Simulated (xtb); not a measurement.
# Property calculation of C₄H₆F₈O₃Ru

- system: C₄H₆F₈O₃Ru, SMILES [OH2]->[Ru]12(<-[OH2])(<-[OH2])(<-[C](F)(F)=[C]->1(F)F)<-[C](F)(F)=[C]->2(F)F
- method: GFN1-xTB (xtb 6.7.1 later snapshot)

The geometry comes from this level: GFN2-xTB.

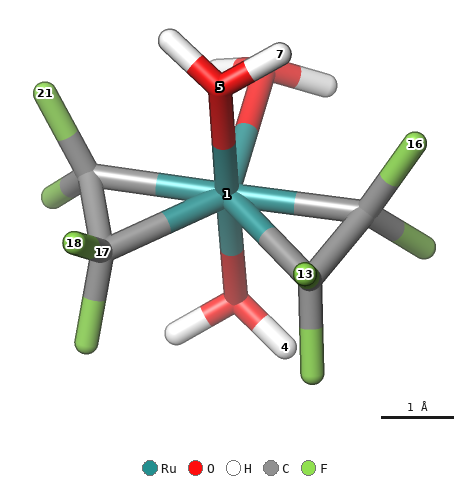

*The input geometry (stick view, seen at a tilt; atoms are numbered from 1 in the order of the input). Sticks mark near contacts.*

Bond lengths as drawn: C–C 1.44 Å, C–F 1.34 to 1.37 Å, C–Ru 1.99 to 2.00 Å, H–O 0.96 to 0.97 Å and O–Ru 2.22 to 2.40 Å.

### Input (struc.tmol)
```
$coord
     -0.014966630907      0.151839494114     -0.060905872997  ru
      0.375847628927     -3.688367450045     -1.886967124484  o
     -0.988364557702     -4.804439699249     -1.388287297456  h
      1.936912585958     -4.506959012710     -1.389496722176  h
     -0.401283342564      3.977344369022      1.594796568355  o
     -1.981283355364      4.791589561601      1.164487032517  h
      0.972679830867      5.096307899197      1.142509517687  h
     -0.165294344121      2.014977172166     -4.195040818579  o
     -1.553506052532      1.207837349816     -5.054337081969  h
      1.366857803203      1.496115070127     -5.031943827392  h
      2.874878147916     -0.635023566919      2.252893691256  c
      3.372877673538     -3.139269730012      2.576868338062  f
      3.058257171049      0.570451625241      4.476666702932  f
      3.722628184684      0.541765582669     -0.040402344544  c
      5.158007457166     -0.878854928780     -1.667324257019  f
      4.761845272399      2.904641334379      0.108319101464  f
     -2.727177154015     -1.186502341869      2.213908641305  c
     -3.171754122094     -0.042254276147      4.433618741813  f
     -2.733772298190     -3.739975870508      2.534614061916  f
     -3.757077891936     -0.192846551018     -0.091727306089  c
     -5.237546029752      1.923155379770      0.043501495389  f
     -4.868765976531     -1.861512513585     -1.735770137253  f
$end
```

### File .CHRG
```
0
```

### File .UHF
```
0
```

Run as:
```bash
xtb struc.tmol --gfn 1 --esp | tee out.txt
```

### Log
```
* xtb version 6.7.1
   ID    Z sym.   atoms
    1   44 ru     1
    2    8 o      2, 5, 8
    3    1 h      3, 4, 6, 7, 9, 10
    4    6 c      11, 14, 17, 20
    5    9 f      12, 13, 15, 16, 18, 19, 21, 22

           -------------------------------------------------
          |                Calculation Setup                |
           -------------------------------------------------

          program call               : xtb struc.tmol --gfn 1 --esp
          coordinate file            : struc.tmol
          omp threads                :                     1

molecular fragmentation (1/2 indicates fragments):
1111111112111111111111
# atoms in fragment 1/2:    21     1
 fragment masses (1/2) :      354.13        1.01
CMA distance (Bohr)    :   5.913
constraining FC (au)   :  0.0500

           -------------------------------------------------
          |                 G F N 1 - x T B                 |
           -------------------------------------------------

      * Hamiltonian:
        H0-scaling (s, p, d)           1.850000    2.250000    2.000000
        zeta-weighting                 0.000000
      * Dispersion:
        s8                             2.400000
        a1                             0.630000
        a2                             5.000000
        s9                             0.000000
      * Repulsion:
        kExp                           1.500000
        rExp                           1.000000
      * Coulomb:
        alpha                          2.000000
        third order                    atomic
        anisotropic                    false
      * Halogen bond correction:
        rad-scale                      1.300000
        damping                        0.440000

          ...................................................
          :                      SETUP                      :
          :.................................................:
          :  # basis functions                  82          :
          :  # atomic orbitals                  81          :
          :  # shells                           45          :
          :  # electrons                       104          :
          :  # halogen bonds                     0          :
          :  max. iterations                   250          :
          :  Hamiltonian                  GFN1-xTB          :
          :  restarted?                      false          :
          :  GBSA solvation                  false          :
          :  PC potential                    false          :
          :  electronic temp.          300.0000000     K    :
          :  accuracy                    1.0000000          :
          :  -> integral cutoff          0.2500000E+02      :
          :  -> integral neglect         0.1000000E-07      :
          :  -> SCF convergence          0.1000000E-05 Eh   :
          :  -> wf. convergence          0.2000000E-04 e    :
          :  Broyden damping             0.4000000          :
          :  net charge                          0          :
          :  unpaired electrons                  0          :
          ...................................................

 iter      E             dE          RMSdq      gap      omega  full diag
   1    -69.8418254 -0.698418E+02  0.101E+01    0.50       0.0  T
   2    -70.2586498 -0.416824E+00  0.521E+00    1.74       1.0  T
   3    -70.4228282 -0.164178E+00  0.356E+00    1.67       1.0  T
   4    -70.4639812 -0.411530E-01  0.578E-01    2.04       1.0  T
   5    -70.4715938 -0.761266E-02  0.923E-02    2.10       1.0  T
   6    -70.4717054 -0.111526E-03  0.169E-02    2.07       1.3  T
   7    -70.4717081 -0.274617E-05  0.621E-03    2.07       3.4  T
   8    -70.4717083 -0.190972E-06  0.254E-03    2.07       8.4  T
   9    -70.4717084 -0.751666E-07  0.372E-04    2.07      57.2  T
  10    -70.4717084 -0.117515E-08  0.732E-05    2.07     291.3  T
  11    -70.4717084 -0.111655E-09  0.145E-05    2.07    1466.9  T

   *** convergence criteria satisfied after 11 iterations ***

         #    Occupation            Energy/Eh            Energy/eV
      -------------------------------------------------------------
         1        2.0000           -0.8821603             -24.0048
       ...           ...                  ...                  ...
        46        2.0000           -0.5341623             -14.5353
        47        2.0000           -0.4484067             -12.2018
        48        2.0000           -0.4439047             -12.0793
        49        2.0000           -0.4369087             -11.8889
        50        2.0000           -0.4213884             -11.4666
        51        2.0000           -0.4167950             -11.3416
        52        2.0000           -0.4142793             -11.2731 (HOMO)
        53                         -0.3381338              -9.2011 (LUMO)
        54                         -0.2691221              -7.3232
        55                         -0.2229665              -6.0672
        56                         -0.1942844              -5.2867
        57                         -0.1842652              -5.0141
       ...                                ...                  ...
        81                          1.1402229              31.0270
      -------------------------------------------------------------
                  HL-Gap            0.0761454 Eh            2.0720 eV
             Fermi-level           -0.3762065 Eh          -10.2371 eV

 SCC (total)                   0 d,  0 h,  0 min,  0.031 sec
 SCC setup                      ...        0 min,  0.000 sec (  0.433%)
 Dispersion                     ...        0 min,  0.000 sec (  0.208%)
 classical contributions        ...        0 min,  0.000 sec (  0.074%)
 integral evaluation            ...        0 min,  0.007 sec ( 21.269%)
 iterations                     ...        0 min,  0.011 sec ( 34.942%)
 molecular gradient             ...        0 min,  0.013 sec ( 42.234%)
 printout                       ...        0 min,  0.000 sec (  0.765%)

         :::::::::::::::::::::::::::::::::::::::::::::::::::::
         ::                     SUMMARY                     ::
         :::::::::::::::::::::::::::::::::::::::::::::::::::::
         :: total energy             -70.232163558674 Eh    ::
         :: gradient norm              0.054730809444 Eh/a0 ::
         :: HOMO-LUMO gap              2.072022741984 eV    ::
         ::.................................................::
         :: SCC energy               -70.471708379882 Eh    ::
         :: -> electrostatic           0.244064897507 Eh    ::
         :: repulsion energy           0.251050653896 Eh    ::
         :: dispersion energy         -0.011505832688 Eh    ::
         :: halogen bond corr.         0.000000000000 Eh    ::
         :: add. restraining           0.000000000000 Eh    ::
         :: total charge              -0.000000000000 e     ::
         :::::::::::::::::::::::::::::::::::::::::::::::::::::

           -------------------------------------------------
          |                Property Printout                |
           -------------------------------------------------

    * Orbital Energies and Occupations

         #    Occupation            Energy/Eh            Energy/eV
      -------------------------------------------------------------
         1        2.0000           -0.8821603             -24.0048
       ...           ...                  ...                  ...
        40        2.0000           -0.5530669             -15.0497
        41        2.0000           -0.5510197             -14.9940
        42        2.0000           -0.5505200             -14.9804
        43        2.0000           -0.5427443             -14.7688
        44        2.0000           -0.5423042             -14.7568
        45        2.0000           -0.5367120             -14.6047
        46        2.0000           -0.5341623             -14.5353
        47        2.0000           -0.4484067             -12.2018
        48        2.0000           -0.4439047             -12.0793
        49        2.0000           -0.4369087             -11.8889
        50        2.0000           -0.4213884             -11.4666
        51        2.0000           -0.4167950             -11.3416
        52        2.0000           -0.4142793             -11.2731 (HOMO)
        53                         -0.3381338              -9.2011 (LUMO)
        54                         -0.2691221              -7.3232
        55                         -0.2229665              -6.0672
        56                         -0.1942844              -5.2867
        57                         -0.1842652              -5.0141
        58                         -0.1751848              -4.7670
        59                         -0.0981154              -2.6699
        60                         -0.0907872              -2.4704
        61                         -0.0826064              -2.2478
        62                         -0.0776479              -2.1129
        63                         -0.0632034              -1.7199
       ...                                ...                  ...
        81                          1.1402229              31.0270
      -------------------------------------------------------------
                  HL-Gap            0.0761454 Eh            2.0720 eV
             Fermi-level           -0.3762065 Eh          -10.2371 eV

  Mulliken/CM5 charges         n(s)   n(p)   n(d)
     1      0.08229  0.48481   0.331  0.515  7.072
     2     -0.58894 -0.96175   1.698  4.891  0.000
     3      0.38082  0.54935   0.619  0.000  0.000
     4      0.38073  0.54931   0.619  0.000  0.000
     5     -0.57387 -0.95192   1.690  4.883  0.000
     6      0.38264  0.55065   0.617  0.000  0.000
     7      0.38264  0.55062   0.617  0.000  0.000
     8     -0.60584 -0.96886   1.691  4.915  0.000
     9      0.37276  0.54054   0.627  0.000  0.000
    10      0.37271  0.54049   0.627  0.000  0.000
    11      0.38064  0.36169   1.026  2.594  0.000
    12     -0.25169 -0.27961   1.827  5.425  0.000
    13     -0.22367 -0.24988   1.818  5.405  0.000
    14      0.33542  0.31224   1.028  2.636  0.000
    15     -0.26910 -0.29500   1.832  5.437  0.000
    16     -0.26429 -0.29075   1.830  5.435  0.000
    17      0.38047  0.36149   1.026  2.594  0.000
    18     -0.22399 -0.25021   1.818  5.406  0.000
    19     -0.25158 -0.27953   1.827  5.425  0.000
    20      0.33529  0.31212   1.028  2.636  0.000
    21     -0.26465 -0.29114   1.830  5.435  0.000
    22     -0.26879 -0.29466   1.832  5.437  0.000

Wiberg/Mayer (AO) data.
largest (>0.10) Wiberg bond orders for each atom

 ---------------------------------------------------------------------------
     #   Z sym  total        # sym  WBO       # sym  WBO       # sym  WBO
 ---------------------------------------------------------------------------
     1  44      4.132 --    17      0.671    11      0.670    20      0.623
                            14      0.623     5      0.351     2      0.331
                             8      0.234
     2   8      2.046 --     4      0.844     3      0.844     1      0.331
     3   1      0.868 --     2      0.844
     4   1      0.868 --     2      0.844
     5   8      2.063 --     7      0.842     6      0.842     1      0.351
     6   1      0.863 --     5      0.842
     7   1      0.863 --     5      0.842
     8   8      1.990 --    10      0.860     9      0.860     1      0.234
     9   1      0.867 --     8      0.860
    10   1      0.867 --     8      0.860
    11   6      3.750 --    14      1.161    13      0.935    12      0.900
                             1      0.670
    12   9      1.085 --    11      0.900
    13   9      1.114 --    11      0.935
    14   6      3.685 --    11      1.161    16      0.893    15      0.889
                             1      0.623
    15   9      1.049 --    14      0.889
    16   9      1.057 --    14      0.893
    17   6      3.750 --    20      1.160    18      0.935    19      0.900
                             1      0.671
    18   9      1.114 --    17      0.935
    19   9      1.085 --    17      0.900
    20   6      3.685 --    17      1.160    21      0.893    22      0.889
                             1      0.623
    21   9      1.056 --    20      0.893
    22   9      1.049 --    20      0.889
 ---------------------------------------------------------------------------

Topologies differ in total number of bonds
Writing topology from bond orders to xtbtopo.mol

 dipole moment from electron density (au)
     X       Y       Z
  -0.0020   0.1775  -2.2220  total (Debye):    5.666

 ESP plotting routine
 writing <xtb_esp.dat> and <xtb_esp_profile.dat>
 generated          723  surface points
 computing CAO density maxtrix ...
 computing primitive pair data ...
 number of prim pairs       43299
         723  points read.
 computing ESP ...
maximum/minimum/av ESP value :    0.098558   -0.075712    0.007210

           -------------------------------------------------
          | TOTAL ENERGY              -70.232163558674 Eh   |
          | GRADIENT NORM               0.054730809444 Eh/α |
          | HOMO-LUMO GAP               2.072022741984 eV   |
           -------------------------------------------------

------------------------------------------------------------------------
------------------------------------------------------------------------
 total:
 *  cpu-time:     0 d,  0 h,  0 min,  7.964 sec
 * ratio c/w:     1.000 speedup
 SCF:
 *  cpu-time:     0 d,  0 h,  0 min,  0.031 sec
 * ratio c/w:     1.000 speedup
```

### Standard error
```
normal termination of xtb
```

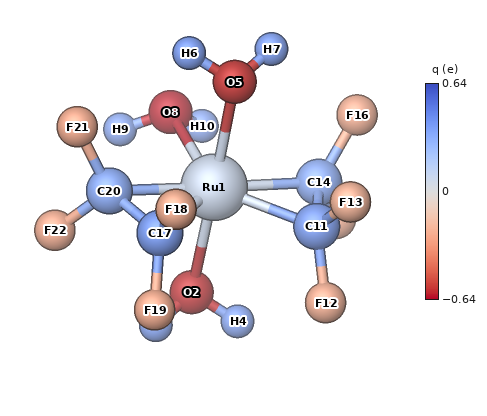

*Mulliken charges, as the colour of each atom (ball-and-stick view, seen at a tilt; atoms are numbered from 1 in the order of the input).*

By element: Ru +0.08, O −0.61 to −0.57, H +0.37 to +0.38, C +0.34 to +0.38 and F −0.27 to −0.22 e.

### Key numbers

| quantity | value |
| --- | --- |
| outcome | converged |
| electrons treated | 104 |
| total energy | −70.232164 hartree |
| dispersion energy | −0.011506 hartree |
| basis functions | 82 |
| HOMO | −11.27 eV |
| LUMO | −9.20 eV |
| dipole moment | 5.67 D |
| hardware | 1 thread of Arm Neoverse V1, 24 GiB of memory available, shared host |
| wall time | 8 s |
| peak memory | 0.073 GiB |
